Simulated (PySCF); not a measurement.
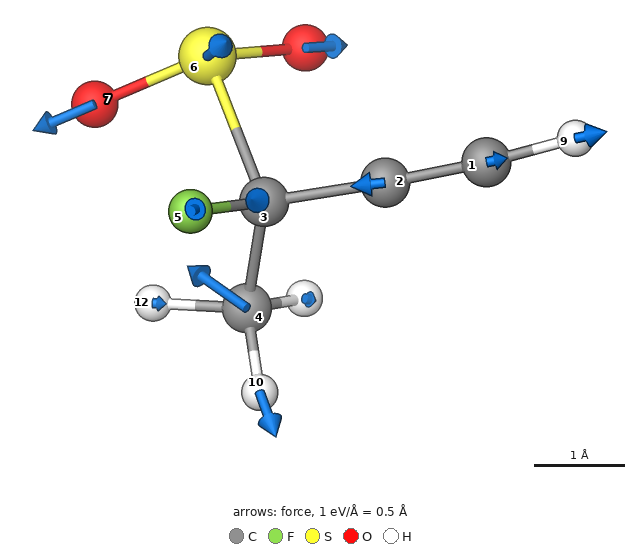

Starting geometry of C4H4FO2S (charge −1) with the computed forces as blue arrows. Style: ball-and-stick. Shown at a tilt.

The start comes from GFN2-xTB. Its atoms were then displaced at random by about 0.01 Å.

All numbers below come from PBE0-D3(BJ)/def2-SVP geometry optimisation, gas phase in PySCF. 

Question: What follows when this structure is relaxed?

Answer: It isn't relaxed: the largest force vector, on a C atom, is 2.01 eV/Å. The final displacements have little in common with the starting forces (cosine between the two patterns 0.14). The atom that moves furthest after the best rigid fit is an O atom (0.28 Å). Largest moves by element: O 0.28 Å, H 0.13 Å, C 0.07 Å, F 0.07 Å, S 0.05 Å. Among the contacts that change: C–H 1.068 → 1.102 Å, O–S 1.477 → 1.508 Å, C–F 1.419 → 1.389 Å, C–S 2.028 → 2.001 Å. Bond angles that change, for instance: C–C–H 174.3° → 178.3°, C–C–S 107.8° → 104.3°, C–C–H 115.1° → 112.2°. The energy falls by 3.38 kcal/mol in 10 geometry steps.

Limits of the set-up: the basis has no diffuse functions, which an anion needs.

The PBE0-D3(BJ)/def2-SVP geometry optimisation behind this (12 atoms in its input) took 99 s of wall time on one thread of Arm Neoverse V1, with a peak memory of 0.53 GiB. The host was shared, so the time is rough.
